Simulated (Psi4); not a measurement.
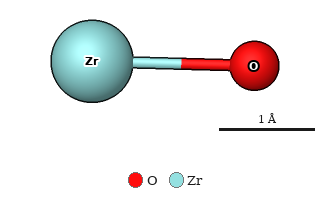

*The input geometry (ball-and-stick view, seen at a tilt). Sticks mark near contacts.*

# ZrO: polarizability calculation

The run: polarizability calculation of ZrO. Method and program: PBE0/def2-SVP, RKS, core potentials def2 (Psi4 1.11).

## The input (ozr.py)
```python
import psi4

psi4.set_memory(1600000000)
psi4.set_num_threads(1)
psi4.core.set_output_file('psi4.out', False)

geom = psi4.geometry("""
0 1
O      0.000000     0.000000     0.000000
Zr     0.000000     0.000000     1.711600
symmetry c1
""")

options = {'basis': 'def2-SVP', 'puream': True, 'scf_type': 'pk', 'dft_radial_points': 99, 'dft_spherical_points': 590}
psi4.set_options(options)

result = psi4.properties("pbe0", properties=['dipole_polarizabilities'])
print(f'total energy {result:.8f} hartree = {result * 27.211386:.5f} eV')
```

Run as:
```bash
python ozr.py
```

## What the program printed
```
=> Loading Basis Set <=

    Name: DEF2-SVP
    Role: ORBITAL
    Keyword: BASIS

    !!!  WARNING: ECP capability is in beta. Please check occupations closely.  !!!

         ---------------------------------------------------------
                                   SCF
                              RKS Reference
                        1 Threads,   1525 MiB Core
         ---------------------------------------------------------

  ==> Geometry <==

    Molecular point group: c1
    Full point group: C_inf_v

    Geometry (in Angstrom), charge = 0, multiplicity = 1:

       Center              X                  Y                   Z               Mass
    ------------   -----------------  -----------------  -----------------  -----------------
         O            0.000000000000     0.000000000000    -1.453082567658    15.994914619570
         ZR           0.000000000000     0.000000000000     0.258517432342    89.904697700000

  Running in c1 symmetry.

  Rotational constants: A = ************  B =      0.42376  C =      0.42376 [cm^-1]
  Rotational constants: A = ************  B =  12704.06487  C =  12704.06487 [MHz]
  Nuclear repulsion =   29.680423127085774

  Charge       = 0
  Multiplicity = 1
  Electrons    = 20
  Nalpha       = 10
  Nbeta        = 10

  ==> Algorithm <==

  SCF Algorithm Type is PK.
  DIIS enabled.
  MOM disabled.
  Fractional occupation disabled.
  Guess Type is SAD.
  Energy threshold   = 1.00e-06
  Density threshold  = 1.00e-06
  Integral threshold = 1.00e-12

  ==> Primary Basis <==

  Basis Set: DEF2-SVP
    Blend: DEF2-SVP
    Number of shells: 17
    Number of basis functions: 45
    Number of Cartesian functions: 51
    Spherical Harmonics?: true
    Max angular momentum: 3

  Core potential: DEF2-SVP
    Number of shells: 4
    Number of ECP primitives: 14
    Number of ECP core electrons: 28
    Max angular momentum: 3

  ==> DFT Potential <==

   => LibXC <=

    Version 7.1.2

   => Composite Functional: PBE0 <=

    PBE0 Hyb-GGA Exchange-Correlation Functional

    Deriv               =              1
    GGA                 =           TRUE
    Meta                =          FALSE

    Exchange Hybrid     =           TRUE
    MP2 Hybrid          =          FALSE

   => Exchange Functionals <=

    0.7500   Perdew, Burke & Ernzerhof

   => Exact (HF) Exchange <=

    0.2500               HF

   => Correlation Functionals <=

    1.0000   Perdew, Burke & Ernzerhof

   => LibXC Density Thresholds  <==

    XC_HYB_GGA_XC_PBEH:  1.00E-15

   => Molecular Quadrature <=

    Radial Scheme          =       TREUTLER
    Pruning Scheme         =           NONE
    Nuclear Scheme         =       TREUTLER

    Blocking Scheme        =         OCTREE
    BS radius alpha        =              1
    Pruning alpha          =              1
    Radial Points          =             99
    Spherical Points       =            590
    Total Points           =         112105
    Total Blocks           =            946
    Max Points             =            256
    Max Functions          =             45
    Weights Tolerance      =       1.00E-15

  ==> Integral Setup <==

  Using in-core PK algorithm.
   Calculation information:
      Number of atoms:                   2
      Number of AO shells:              17
      Number of primitives:             31
      Number of atomic orbitals:        51
      Number of basis functions:        45

      Integral cutoff                 1.00e-12
      Number of threads:                 1

  Performing in-core PK
  Using 1072260 doubles for integral storage.
  We computed 11780 shell quartets total.
  Whereas there are 11781 unique shell quartets.

  ==> DiskJK: Disk-Based J/K Matrices <==

    J tasked:                  Yes
    K tasked:                  Yes
    wK tasked:                  No
    Memory [MiB]:             1008
    Schwarz Cutoff:          1E-12

  Cached 100.0% of DFT collocation blocks in 0.133 [GiB].

  Minimum eigenvalue in the overlap matrix is 2.0341463568E-02.
  Reciprocal condition number of the overlap matrix is 5.7617333047E-03.
    Using symmetric orthogonalization.

  ==> Pre-Iterations <==

  SCF Guess: Superposition of Atomic Densities via on-the-fly atomic UHF (no occupation information).

   -------------------------
    Irrep   Nso     Nmo
   -------------------------
     A         45      45
   -------------------------
    Total      45      45
   -------------------------

  ==> Iterations <==

                        Total Energy        Delta E     RMS |[F,P]|

   @RKS iter SAD:  -121.30931724812983   -1.21309e+02   0.00000e+00
   @RKS iter   1:  -121.47971382521344   -1.70397e-01   2.39867e-02 ADIIS/DIIS
   @RKS iter   2:  -113.60899858131481    7.87072e+00   6.06783e-02 ADIIS/DIIS
   @RKS iter   3:  -121.91805622470275   -8.30906e+00   1.10895e-02 ADIIS/DIIS
   @RKS iter   4:  -121.97451547615766   -5.64593e-02   7.42343e-03 ADIIS/DIIS
   @RKS iter   5:  -122.04312224500785   -6.86068e-02   3.84358e-03 ADIIS/DIIS
   @RKS iter   6:  -122.06827833658176   -2.51561e-02   1.36139e-03 ADIIS/DIIS
   @RKS iter   7:  -122.07299919439654   -4.72086e-03   2.96255e-04 ADIIS/DIIS
   @RKS iter   8:  -122.07355825559483   -5.59061e-04   1.53874e-04 ADIIS/DIIS
   @RKS iter   9:  -122.07395760951538   -3.99354e-04   1.28033e-04 ADIIS/DIIS
   @RKS iter  10:  -122.07402646742503   -6.88579e-05   3.10363e-05 DIIS
   @RKS iter  11:  -122.07403493561335   -8.46819e-06   1.53462e-05 DIIS
   @RKS iter  12:  -122.07403664773440   -1.71212e-06   5.15877e-06 DIIS
   @RKS iter  13:  -122.07403672257101   -7.48366e-08   9.69007e-07 DIIS
  Energy and wave function converged.

  ==> Post-Iterations <==

   Electrons on quadrature grid:
      Ntotal   =   19.9999999244 ; deviation = -7.557e-08

    Orbital Energies [Eh]
    ---------------------

    Doubly Occupied:

       1A    -19.223052     2A     -2.217239     3A     -1.365828
       4A     -1.337466     5A     -1.337462     6A     -0.882188
       7A     -0.370625     8A     -0.370623     9A     -0.367321
      10A     -0.194014

    Virtual:

      11A     -0.115713    12A     -0.115713    13A     -0.067557
      14A     -0.067555    15A     -0.037229    16A      0.004377
      17A      0.004379    18A      0.052710    19A      0.094200
      20A      0.189019    21A      0.189019    22A      0.191615
      23A      0.191617    24A      0.234795    25A      0.234797
      26A      0.236532    27A      0.389449    28A      0.844356
      29A      0.844356    30A      0.848845    31A      0.848845
      32A      0.866845    33A      0.921704    34A      0.921707
      35A      1.107878    36A      1.107879    37A      1.156526
      38A      1.294735    39A      1.451454    40A      2.650780
      41A      2.650781    42A      2.854240    43A      2.854241
      44A      3.021771    45A     33.215315

    Final Occupation by Irrep:
              A
    DOCC [    10 ]
    NA   [    10 ]
    NB   [    10 ]

  @RKS Final Energy:  -122.07403672257101

   => Energetics <=

    Nuclear Repulsion Energy =             29.6804231270857741
    One-Electron Energy =                -240.4697704922850789
    Two-Electron Energy =                  99.5832375112785115
    DFT Exchange-Correlation Energy =     -10.8679268686502084
    Empirical Dispersion Energy =           0.0000000000000000
    VV10 Nonlocal Energy =                  0.0000000000000000
    Total Energy =                       -122.0740367225710088

Computation Completed

Properties will be evaluated at   0.000000,   0.000000,   0.000000 [a0]

Properties computed using the PBE0 density matrix

 Multipole Moments:

 ------------------------------------------------------------------------------------
     Multipole            Electronic (a.u.)      Nuclear  (a.u.)        Total (a.u.)
 ------------------------------------------------------------------------------------

 L = 1.  Multiply by 2.5417464519 to convert [e a0] to [Debye]
 Dipole X            :          0.0000159            0.0000000            0.0000159
 Dipole Y            :          0.0000165            0.0000000            0.0000165
 Dipole Z            :         17.1328682          -16.1050990            1.0277692
 Magnitude           :                                                    1.0277692

 ------------------------------------------------------------------------------------

         ---------------------------------------------------------
                       CPSCF Linear Response Solver
         ---------------------------------------------------------

   ==> Requested Responses <==

    Dipole polarizabilities

   ==> Coupled-Perturbed RKS Solver <==

    Maxiter             =         100
    Convergence         =   1.000E-06
    Number of equations =           3
   -----------------------------------------------------
     Iter   Residual RMS      Max RMS  Remain  Time [s]
   -----------------------------------------------------
    Guess      3.722e+00    4.490e+00       3         0
        1      1.514e+00    1.718e+00       3         0
        2      4.008e-01    7.390e-01       3         0
        3      7.690e-02    1.736e-01       3         1
        4      1.645e-02    3.296e-02       3         1
        5      3.897e-03    7.242e-03       3         1
        6      1.316e-03    2.024e-03       3         1
        7      1.467e-04    2.049e-04       3         2
        8      1.963e-05    2.073e-05       3         2
        9      6.515e-06    8.882e-06       3         2
       10      6.048e-07    6.130e-07       0         2
   -----------------------------------------------------

    Solver has converged.

   ==> Response Properties <==

    => Dipole polarizabilities <=

              X          Y          Z
    ----- ---------- ---------- ----------
      X    105.55357   -0.00011   -0.00003
      Y     -0.00011  105.55511   -0.00007
      Z     -0.00003   -0.00008   84.75567

	total time  =          5 seconds =       0.08 minutes
```

## Standard output
```
total energy -122.07403672 hartree = -3321.80373 eV
```

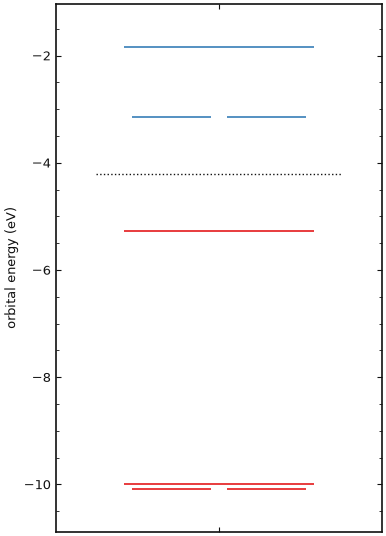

*Orbital energies near the frontier; the dotted line parts filled from empty levels, and levels within 0.02 eV of each other stand side by side.*

Highest filled −5.28 eV, lowest empty −3.15 eV, 2.13 eV apart.

## Summary

| quantity | value |
| --- | --- |
| outcome | converged |
| total energy | −122.074037 hartree |
| basis functions | 45 |
| HOMO | −5.28 eV |
| LUMO | −3.15 eV |
| dipole moment | 2.61 D |
| hardware | 1 thread of Intel Xeon (Granite Rapids), 64 GiB of memory available, shared host |
| wall time | 6 s |
| peak memory | 0.35 GiB |
